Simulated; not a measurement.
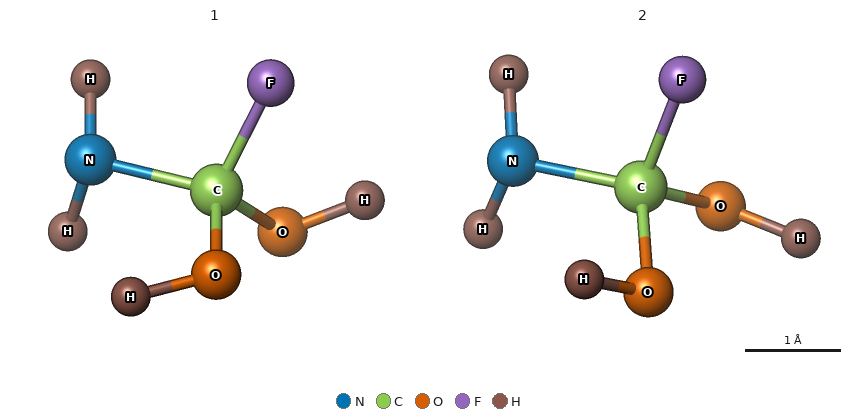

Two geometries of CH4FNO2 (coarse preliminary run), drawn at one scale. One is the start of a relaxation, the other its converged end. The picture is a ball-and-stick view, seen from a free direction.

All numbers below come from an electronic-structure code, RKS PBE-D4/def2-SVP. (force threshold 0.03 eV/Å; at most 200 steps)

Question: Which one is relaxed?

Answer: Structure 2 is the relaxed one. The start comes from a force field. After 8 geometry steps the energy has fallen by 54.6 kJ/mol. Largest force component: 2.4 eV/Å at the start, 0.0072 eV/Å at the end. The largest move after the best rigid fit is that of an H atom, 0.43 Å. Largest moves by element: H 0.43 Å, O 0.32 Å, F 0.27 Å, N 0.11 Å, C 0.09 Å. Among the contacts that change: C–F 1.337 → 1.404 Å, H–N 0.974 → 1.027 Å, C–O 1.344 → 1.384 Å, H–O 0.941 → 0.977 Å. Among the angles between lasting bonds that change: C–O–H 97.5° → 106.9°, C–N–H 102.6° → 109.1°, O–C–O 113.8° → 108.3°. Among other motions, groups turn about C–O by about 55°, C–O by about 40°. The run took 12 s on 2 threads of AMD EPYC 7B13, on a shared host.
